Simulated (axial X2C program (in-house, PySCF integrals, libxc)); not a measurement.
## RfCl⁻: relativistic diatomic calculation

System: RfCl⁻, single determinant with Ω = 3.
Method: BLYP, two-component X2C with atomic mean-field Coulomb and Gaunt terms, Rf dyall-acv3z, Cl dyall-av3z (cores contracted) (axial X2C program (in-house, PySCF integrals, libxc)).

**Summary**

- outcome: converged; a filled level lies above zero
- bond length rₑ: 2.495 Å
- ωₑ: 253.3 cm⁻¹
- energy at the minimum: −39104.65986 hartree
- depth below the fragments: 1.03 eV
- hardware: 1 thread of Arm Neoverse V1, 24 GiB of memory available, shared host
- wall time: 5.2 s

**Remarks**

The highest filled level (BLYP, up to 1.81 eV) lies above zero. That is common for anions, where the functional's self-interaction leaves the outer electrons unbound; only the finite basis holds them, so such levels depend on it. Limits: 5 of the 10 points asked for were kept; at every distance an empty level lies below a filled one, since the occupations are held fixed.

**Input**
```
{"zs": [104, 17], "q": -1, "bas": ["dyall-acv3z", "dyall-av3z"], "levels": ["PBE0", "HF", "BLYP"], "cc": true, "r0": 2.56, "thr": -1.0, "nmax": 90, "npts": 10, "nst": 2, "ntry": 6}
```

The line is the task of a batch: nuclear charges, charge, bases, the levels to run, a first guess of the distance and further settings. This report covers BLYP with spin-orbit coupling. The log is that of the reference distance 2.467 Å.

Launched within a batch (the task file carries these settings):
```bash
python <driver script> task.json out
```

**Output**
```
two-component X2C + atomic mean field  BLYP
basis functions 293  fitting functions 1323  grid points 5082
iter        total energy     max residual
   1     -39104.646627684     5.95e-01
   2     -39104.620971720     4.19e-02
   3     -39104.438762337     8.20e-02
   4     -39104.631258430     3.16e-02
   5     -39104.658172691     4.16e-03
   6     -39104.643526705     2.65e-02
   7     -39104.658610374     7.02e-03
   8     -39104.659475417     3.55e-03
   9     -39104.659720434     1.20e-03
  10     -39104.659743880     7.97e-04
  11     -39104.659758695     2.41e-05
  12     -39104.659758614     6.74e-05
  13     -39104.659758725     2.86e-05
  14     -39104.659758749     1.23e-05
  15     -39104.659758755     7.49e-07
  16     -39104.659758756     2.88e-06
converged
one-electron -53553.08081448  Coulomb 14767.25974067  exact exchange 0.00000000  xc functional -650.45425177  nuclear repulsion 379.24009279  atomic mean-field constant -47.62452596
```

**The points of the curve**

| R (Å) | E (hartree) | dipole (D; origin at the first atom, positive when the second is positive) | highest filled (eV) | lowest empty (eV) |
| --- | --- | --- | --- | --- |
| 2.319 | −39104.654330 | 1.19 | 1.78 | 1.07 |
| 2.393 | −39104.658227 | 0.76 | 1.79 | 1.07 |
| 2.467 | −39104.659759 | 0.27 | 1.80 | 1.08 |
| 2.553 | −39104.659444 | −0.36 | 1.80 | 1.07 |
| 2.640 | −39104.657632 | −1.06 | 1.81 | 1.07 |

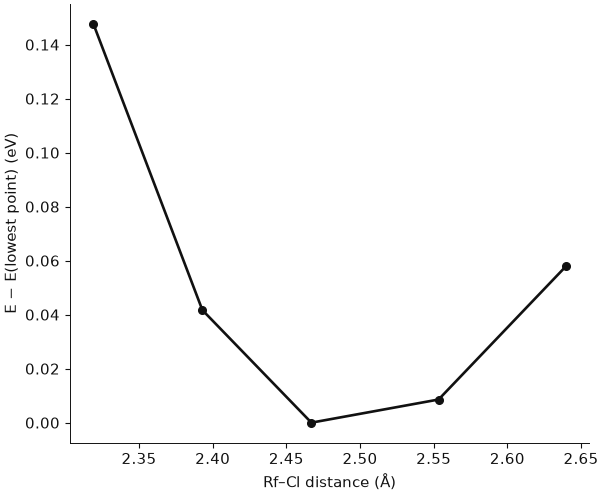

Figure 1. Energy at 5 bond lengths, for one set of occupations held fixed; the line joins the points. A polynomial of degree 3 through 5 points gives rₑ = 2.495 Å, ωₑ = 253.3 cm⁻¹ and Bₑ = 0.08761 cm⁻¹. The minimum lies 1.03 eV below Rf + Cl⁻, each computed as one determinant at the same level.

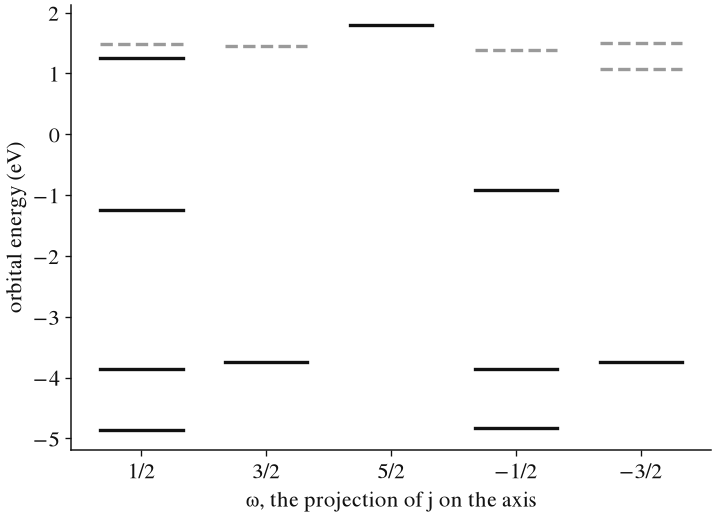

Figure 2. Orbital energies near the frontier at 2.47 Å, filled (solid) and empty (dashed). The highest filled spinor (5/2; 98 % Rf d) lies at 1.80 eV, the lowest empty one (−3/2; 97 % Rf d) at 1.08 eV. A filled level above zero is held only by the finite basis .
